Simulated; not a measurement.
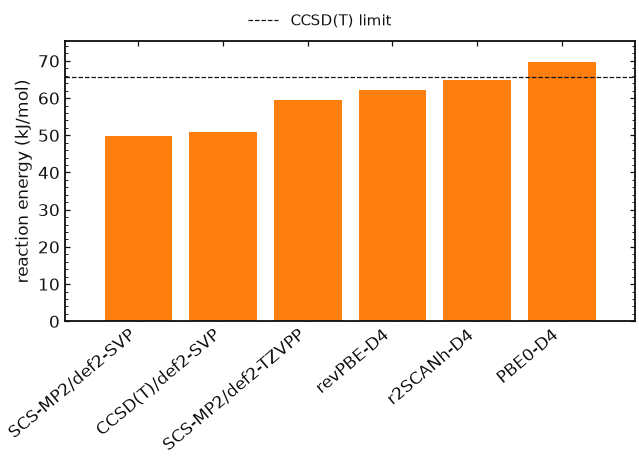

Electronic reaction energy of GaHBr₂ ([Br][GaH][Br]) + H₂O (O) → GaH₂OBr ([OH][GaH][Br]) + HBr (Br) (SMILES in brackets) at several levels (functionals in def2-TZVPP unless a basis is named), isolated molecules at PBE0-D4 triple-zeta geometries, minima by their frequencies, no zero-point or thermal terms. The line is frozen-core CCSD(T) at the basis limit (MP2 extrapolated from triple and quadruple zeta, plus CCSD(T) less MP2 in a smaller set). The distance of SCS-MP2/def2-SVP, CCSD(T)/def2-SVP and SCS-MP2/def2-TZVPP to the limit includes basis error. The limit lies 5.2 kJ/mol from CCSD(T)/def2-TZVPP, so the line itself is uncertain by a part of that.

### Which level comes closest to the line (CCSD(T) limit), and which misses most?

Closest r2SCANh-D4 (64.7 kJ/mol), against 65.6 kJ/mol; farthest SCS-MP2/def2-SVP (49.7 kJ/mol).

### What do zero-point energy and temperature add?

Zero-point change −6.6 kJ/mol; at 298.15 K and 1 bar the CCSD(T) limit plus thermal terms gives an enthalpy of reaction of 57.5 and a free energy of 58.2 kJ/mol (harmonic PBE0-D4 modes, ideal gas).

Note: no scalar relativity up to krypton; outer-core shells are correlated without core-valence functions, which makes the correlated values less sure.
